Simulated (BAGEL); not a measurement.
# One shape, several levels: triplet GaBH4O

Aim: a comparison of 4 runs (UHF/3-21G, ROHF/6-31G*, ROHF/def2-SVPD, UHF/def2-SVPD) of triplet GaBH4O. 

Program for the calculation: BAGEL 1.2.2.

10 further runs of the same task are left out: 9 that didn't finish, 1 set aside as unsound or not needed.

**1. The structure to begin with**

The species is GaBH4O (7 atoms), meant as a triplet with charge 0. SMILES of the parent species: `O[BH][GaH2]`. Geometry: a GFN2-xTB relaxation, a rough one for these elements and not checked as a minimum. This is one conformer, not always the lowest. That shape belongs to the parent species and isn't relaxed for this state.

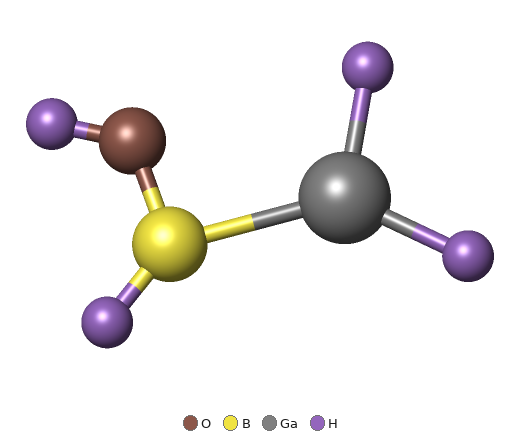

The structure, seen from a chosen angle (oxygen brown, boron yellow, gallium grey, hydrogen purple).

**2. The energy at UHF/3-21G (density fitting with qzvpp-jkfit) (run 1)**

Input file input.json:

```json
{ "bagel" : [

{
  "title" : "molecule",
  "basis" : "3-21g",
  "df_basis" : "qzvpp-jkfit",
  "angstrom" : "true",
  "geometry" : [
    { "atom" : "O", "xyz" : [      -1.281690,       0.100570,      -0.442530 ] },
    { "atom" : "B", "xyz" : [      -0.125250,      -0.406640,      -0.862950 ] },
    { "atom" : "Ga", "xyz" : [       0.958210,       0.184250,       0.836190 ] },
    { "atom" : "H", "xyz" : [      -2.092440,       0.040040,      -0.958640 ] },
    { "atom" : "H", "xyz" : [      -0.012120,      -0.966860,      -1.897040 ] },
    { "atom" : "H", "xyz" : [       0.086270,       0.997300,       1.907020 ] },
    { "atom" : "H", "xyz" : [       2.467020,       0.051340,       1.417950 ] }
  ]
},

{
  "title" : "uhf",
  "nopen" : 2
},

{
  "title" : "print",
  "file" : "orbitals.molden",
  "orbitals" : "true"
}

]}
```

Started as:

```sh
BAGEL_NUM_THREADS=1 BAGEL input.json > input.out
```

The program printed:

```text
* using 1 threads per process

  ===============================================================
  ===============================================================

  *** Geometry ***

  { "atom" : "O", "xyz" : [     -2.422043,      0.190050,     -0.836261 ] },
  { "atom" : "B", "xyz" : [     -0.236688,     -0.768438,     -1.630739 ] },
  { "atom" : "Ga", "xyz" : [      1.810754,      0.348182,      1.580170 ] },
  { "atom" : "H", "xyz" : [     -3.954139,      0.075665,     -1.811567 ] },
  { "atom" : "H", "xyz" : [     -0.022903,     -1.827101,     -3.584886 ] },
  { "atom" : "H", "xyz" : [      0.163027,      1.884624,      3.603746 ] },
  { "atom" : "H", "xyz" : [      4.661992,      0.097019,      2.679537 ] },

  Number of auxiliary basis functions:      490

  Since a DF basis is specified, we compute 2- and 3-index integrals:
    o Being stored without compression. Storage requirement is 0.009 GB

  Number of basis functions:       48
  Number of electrons      :       48

    * METHOD: MOLECULE                             0.24

  *** Open-shell HF ***

  === Nuclear Repulsion ===
   150.9249926793

      * DIIS with orbital gradients will be used.

  === UHF iteration (3-21g) ===
      0      -2014.89745547          0.04586876           0.08
      1      -2014.97664451          0.02787695           0.08
      2      -2014.99755471          0.01802771           0.08
      3      -2015.00896086          0.00204341           0.08
      4      -2015.01004737          0.00066427           0.08
      5      -2015.01026470          0.00022619           0.08
      6      -2015.01031500          0.00009563           0.08
      7      -2015.01033017          0.00004987           0.09
      8      -2015.01033572          0.00002803           0.08
      9      -2015.01033690          0.00002234           0.08
     10      -2015.01033760          0.00001578           0.08
     11      -2015.01033818          0.00000585           0.08
     12      -2015.01033823          0.00000265           0.08
     13      -2015.01033824          0.00000171           0.08
     14      -2015.01033825          0.00000096           0.08
     15      -2015.01033825          0.00000045           0.08
     16      -2015.01033825          0.00000031           0.08
     17      -2015.01033825          0.00000021           0.08
     18      -2015.01033825          0.00000013           0.08
     19      -2015.01033825          0.00000005           0.11
     20      -2015.01033825          0.00000002           0.08
     21      -2015.01033825          0.00000001           0.08
    * SCF iteration converged.

    * S^2 (UHF) is 2.0049

    * Permanent dipole moment:
           (    0.733043,     0.399697,     1.138461) a.u.

    * METHOD: UHF                                  2.01

    * METHOD: PRINT                                0.01

  ===============================================================
```

It took 2.5 s on 1 thread of Intel Xeon Platinum 8259CL at 2.50GHz (Skylake/Cascade Lake), shared host; peak memory 0.082 GiB.

**3. A single-point energy at ROHF/6-31G(d) (density fitting with qzvpp-jkfit, spherical functions) (run 2)**

Input file job.json:

```json
{ "bagel" : [

{
  "title" : "molecule",
  "basis" : "6-31gs.json",
  "df_basis" : "qzvpp-jkfit",
  "angstrom" : true,
  "geometry" : [
    { "atom" : "O", "xyz" : [   -1.281690,    0.100570,   -0.442530 ] },
    { "atom" : "B", "xyz" : [   -0.125250,   -0.406640,   -0.862950 ] },
    { "atom" : "Ga", "xyz" : [    0.958210,    0.184250,    0.836190 ] },
    { "atom" : "H", "xyz" : [   -2.092440,    0.040040,   -0.958640 ] },
    { "atom" : "H", "xyz" : [   -0.012120,   -0.966860,   -1.897040 ] },
    { "atom" : "H", "xyz" : [    0.086270,    0.997300,    1.907020 ] },
    { "atom" : "H", "xyz" : [    2.467020,    0.051340,    1.417950 ] }
  ]
},
{ "title" : "rohf", "charge" : 0, "nopen" : 2 },
{ "title" : "print", "file" : "orbitals.molden", "orbitals" : true }

]}
```

The basis set 6-31G* is read from a file made from the Basis Set Exchange's data (not shown).

Started as:

```sh
BAGEL_NUM_THREADS=1 BAGEL job.json > job.out
```

The program printed:

```text
* using 1 threads per process

  ===============================================================
  ===============================================================

  *** Geometry ***

  { "atom" : "O", "xyz" : [     -2.422043,      0.190050,     -0.836261 ] },
  { "atom" : "B", "xyz" : [     -0.236688,     -0.768438,     -1.630739 ] },
  { "atom" : "Ga", "xyz" : [      1.810754,      0.348182,      1.580170 ] },
  { "atom" : "H", "xyz" : [     -3.954139,      0.075665,     -1.811567 ] },
  { "atom" : "H", "xyz" : [     -0.022903,     -1.827101,     -3.584886 ] },
  { "atom" : "H", "xyz" : [      0.163027,      1.884624,      3.603746 ] },
  { "atom" : "H", "xyz" : [      4.661992,      0.097019,      2.679537 ] },

  Number of auxiliary basis functions:      490

  Since a DF basis is specified, we compute 2- and 3-index integrals:
    o Being stored without compression. Storage requirement is 0.018 GB

  Number of basis functions:       68
  Number of electrons      :       48

    * METHOD: MOLECULE                             0.34

  *** Open-shell HF ***

  === Nuclear Repulsion ===
   150.9249926793

      * DIIS with orbital gradients will be used.

  === ROHF iteration (6-31gs.json) ===
      0      -2024.51812718          0.04360412           0.13
      1      -2024.63532686          0.02976356           0.13
      2      -2024.67790304          0.01949902           0.13
      3      -2024.70702976          0.00239063           0.13
      4      -2024.70893897          0.00100342           0.13
      5      -2024.70939075          0.00046456           0.13
      6      -2024.70953025          0.00017925           0.13
      7      -2024.70958043          0.00010493           0.13
      8      -2024.70959653          0.00005464           0.13
      9      -2024.70960343          0.00002809           0.13
     10      -2024.70960386          0.00001286           0.13
     11      -2024.70960407          0.00000589           0.13
     12      -2024.70960379          0.00000247           0.15
     13      -2024.70960377          0.00000115           0.12
     14      -2024.70960377          0.00000053           0.12
     15      -2024.70960377          0.00000026           0.12
     16      -2024.70960380          0.00000014           0.12
     17      -2024.70960380          0.00000008           0.12
     18      -2024.70960381          0.00000003           0.12
     19      -2024.70960381          0.00000002           0.12
     20      -2024.70960381          0.00000001           0.12
    * SCF iteration converged.

    * S^2 (ROHF) is 2.0000

    * Permanent dipole moment:
           (    0.783118,     0.352836,     1.073083) a.u.

    * METHOD: ROHF                                 2.90

    * METHOD: PRINT                                0.01

  ===============================================================
```

It took 3.6 s on 1 thread of Intel Xeon Platinum 8259CL at 2.50GHz (Skylake/Cascade Lake), shared host; peak memory 0.1 GiB.

**4. A single-point energy at ROHF/def2-SVPD (density fitting with qzvpp-jkfit) (run 3)**

Input file hf.json:

```json
{ "bagel": [

{
  "title": "molecule",
  "basis": "def2-svpd.json",
  "df_basis": "qzvpp-jkfit",
  "angstrom": true,
  "geometry": [
    { "atom": "O", "xyz": [      -1.281690,       0.100570,      -0.442530 ] },
    { "atom": "B", "xyz": [      -0.125250,      -0.406640,      -0.862950 ] },
    { "atom": "Ga", "xyz": [       0.958210,       0.184250,       0.836190 ] },
    { "atom": "H", "xyz": [      -2.092440,       0.040040,      -0.958640 ] },
    { "atom": "H", "xyz": [      -0.012120,      -0.966860,      -1.897040 ] },
    { "atom": "H", "xyz": [       0.086270,       0.997300,       1.907020 ] },
    { "atom": "H", "xyz": [       2.467020,       0.051340,       1.417950 ] }
  ]
},

{ "title": "rohf", "nopen": 2 },

{ "title": "print", "file": "orbitals.molden", "orbitals": true }

]}
```

The basis set def2-SVPD is read from a file made from the Basis Set Exchange's data (not shown).

Started as:

```sh
BAGEL_NUM_THREADS=1 BAGEL hf.json > hf.out
```

The program printed:

```text
* using 1 threads per process

  ===============================================================
  ===============================================================

  *** Geometry ***

  { "atom" : "O", "xyz" : [     -2.422043,      0.190050,     -0.836261 ] },
  { "atom" : "B", "xyz" : [     -0.236688,     -0.768438,     -1.630739 ] },
  { "atom" : "Ga", "xyz" : [      1.810754,      0.348182,      1.580170 ] },
  { "atom" : "H", "xyz" : [     -3.954139,      0.075665,     -1.811567 ] },
  { "atom" : "H", "xyz" : [     -0.022903,     -1.827101,     -3.584886 ] },
  { "atom" : "H", "xyz" : [      0.163027,      1.884624,      3.603746 ] },
  { "atom" : "H", "xyz" : [      4.661992,      0.097019,      2.679537 ] },

  Number of auxiliary basis functions:      490

  Since a DF basis is specified, we compute 2- and 3-index integrals:
    o Being stored without compression. Storage requirement is 0.050 GB

  Number of basis functions:      113
  Number of electrons      :       48

    * METHOD: MOLECULE                             0.56

  *** Open-shell HF ***

  === Nuclear Repulsion ===
   150.9249926793

      * DIIS with orbital gradients will be used.

  === ROHF iteration (def2-svpd.json) ===
      0      -2024.43576288          0.03760621           0.31
      1      -2024.57316389          0.03042950           0.27
      2      -2024.63628493          0.01903846           0.24
      3      -2024.68722545          0.00234574           0.25
      4      -2024.68955640          0.00092966           0.28
      5      -2024.69020404          0.00040884           0.24
      6      -2024.69038749          0.00019681           0.24
      7      -2024.69044409          0.00011378           0.24
      8      -2024.69046316          0.00006116           0.24
      9      -2024.69047209          0.00003462           0.24
     10      -2024.69047313          0.00001445           0.25
     11      -2024.69047329          0.00000628           0.23
     12      -2024.69047306          0.00000324           0.24
     13      -2024.69047297          0.00000117           0.24
     14      -2024.69047294          0.00000033           0.24
     15      -2024.69047291          0.00000015           0.24
     16      -2024.69047291          0.00000010           0.24
     17      -2024.69047291          0.00000003           0.24
     18      -2024.69047291          0.00000002           0.24
     19      -2024.69047291          0.00000001           0.24
    * SCF iteration converged.

    * S^2 (ROHF) is 2.0000

    * Permanent dipole moment:
           (    0.737580,     0.257648,     0.861798) a.u.

    * METHOD: ROHF                                 5.47

    * METHOD: PRINT                                0.03

  ===============================================================
```

Run time: 6.3 s. Hardware: 1 thread of Intel Xeon Platinum 8259CL at 2.50GHz (Skylake/Cascade Lake), shared host; peak memory 0.16 GiB.

**5. The energy at UHF/def2-SVPD (density fitting with qzvpp-jkfit) (run 4)**

Input file job.json:

```json
{ "bagel" : [

{
  "title" : "molecule",
  "basis" : "def2-svpd.json",
  "df_basis" : "qzvpp-jkfit",
  "angstrom" : "true",
  "geometry" : [
    { "atom" : "O", "xyz" : [      -1.281690,       0.100570,      -0.442530 ] },
    { "atom" : "B", "xyz" : [      -0.125250,      -0.406640,      -0.862950 ] },
    { "atom" : "Ga", "xyz" : [       0.958210,       0.184250,       0.836190 ] },
    { "atom" : "H", "xyz" : [      -2.092440,       0.040040,      -0.958640 ] },
    { "atom" : "H", "xyz" : [      -0.012120,      -0.966860,      -1.897040 ] },
    { "atom" : "H", "xyz" : [       0.086270,       0.997300,       1.907020 ] },
    { "atom" : "H", "xyz" : [       2.467020,       0.051340,       1.417950 ] }
  ]
},

{
  "title" : "uhf",
  "nopen" : 2
},

{
  "title" : "print",
  "file" : "orbitals.molden",
  "orbitals" : "true"
}

]}
```

The basis set def2-SVPD is read from a file made from the Basis Set Exchange's data (not shown).

Started as:

```sh
BAGEL_NUM_THREADS=1 BAGEL job.json > job.out
```

The program printed:

```text
* using 1 threads per process

  ===============================================================
  ===============================================================

  *** Geometry ***

  { "atom" : "O", "xyz" : [     -2.422043,      0.190050,     -0.836261 ] },
  { "atom" : "B", "xyz" : [     -0.236688,     -0.768438,     -1.630739 ] },
  { "atom" : "Ga", "xyz" : [      1.810754,      0.348182,      1.580170 ] },
  { "atom" : "H", "xyz" : [     -3.954139,      0.075665,     -1.811567 ] },
  { "atom" : "H", "xyz" : [     -0.022903,     -1.827101,     -3.584886 ] },
  { "atom" : "H", "xyz" : [      0.163027,      1.884624,      3.603746 ] },
  { "atom" : "H", "xyz" : [      4.661992,      0.097019,      2.679537 ] },

  Number of auxiliary basis functions:      490

  Since a DF basis is specified, we compute 2- and 3-index integrals:
    o Being stored without compression. Storage requirement is 0.050 GB

  Number of basis functions:      113
  Number of electrons      :       48

    * METHOD: MOLECULE                             0.42

  *** Open-shell HF ***

  === Nuclear Repulsion ===
   150.9249926793

      * DIIS with orbital gradients will be used.

  === UHF iteration (def2-svpd.json) ===
      0      -2024.43576288          0.03760621           0.25
      1      -2024.57597227          0.03036792           0.27
      2      -2024.63945605          0.01897720           0.25
      3      -2024.68938993          0.00216414           0.24
      4      -2024.69161441          0.00087236           0.26
      5      -2024.69216826          0.00042942           0.25
      6      -2024.69238768          0.00020879           0.26
      7      -2024.69246153          0.00011254           0.23
      8      -2024.69248733          0.00005757           0.23
      9      -2024.69249821          0.00003648           0.23
     10      -2024.69250076          0.00001844           0.23
     11      -2024.69250165          0.00001092           0.26
     12      -2024.69250196          0.00000718           0.24
     13      -2024.69250210          0.00000378           0.23
     14      -2024.69250215          0.00000207           0.23
     15      -2024.69250216          0.00000137           0.24
     16      -2024.69250217          0.00000098           0.24
     17      -2024.69250217          0.00000058           0.23
     18      -2024.69250217          0.00000034           0.23
     19      -2024.69250217          0.00000022           0.24
     20      -2024.69250217          0.00000015           0.24
     21      -2024.69250217          0.00000007           0.25
     22      -2024.69250217          0.00000004           0.25
     23      -2024.69250217          0.00000003           0.27
     24      -2024.69250217          0.00000002           0.25
     25      -2024.69250217          0.00000001           0.24
     26      -2024.69250217          0.00000001           0.25
    * SCF iteration converged.

    * S^2 (UHF) is 2.0056

    * Permanent dipole moment:
           (    0.727237,     0.254768,     0.851050) a.u.

    * METHOD: UHF                                  6.95

    * METHOD: PRINT                                0.03

  ===============================================================
```

Wall time 7.8 s (1 thread of Intel Xeon Platinum 8259CL at 2.50GHz (Skylake/Cascade Lake), shared host); peak memory 0.16 GiB.

**6. All runs side by side**

| run | level | energy (Eh) | dipole moment (D) | ⟨S²⟩ | wall time |
| --- | --- | --- | --- | --- | --- |
| 1 | UHF/3-21G (density fitting with qzvpp-jkfit) | -2015.010338 | 3.59 | 2.005 | 2.5 s |
| 2 | ROHF/6-31G* (density fitting with qzvpp-jkfit, spherical functions) | -2024.709604 | 3.49 | 2.000 | 3.6 s |
| 3 | ROHF/def2-SVPD (density fitting with qzvpp-jkfit) | -2024.690473 | 2.96 | 2.000 | 6.3 s |
| 4 | UHF/def2-SVPD (density fitting with qzvpp-jkfit) | -2024.692502 | 2.92 | 2.006 | 7.8 s |

**7. Outcome**

| quantity | value |
| --- | --- |
| run 4: total energy | -2024.69250 Eh |
| run 4: dipole moment | 2.92 D |
| run 4: ⟨S²⟩ | 2.006 |

What this shows: The dipole moment (its size) runs from 2.92 D (UHF/def2-SVPD) to 3.59 D (UHF/3-21G). All runs together took 20 s, the longest 7.8 s.
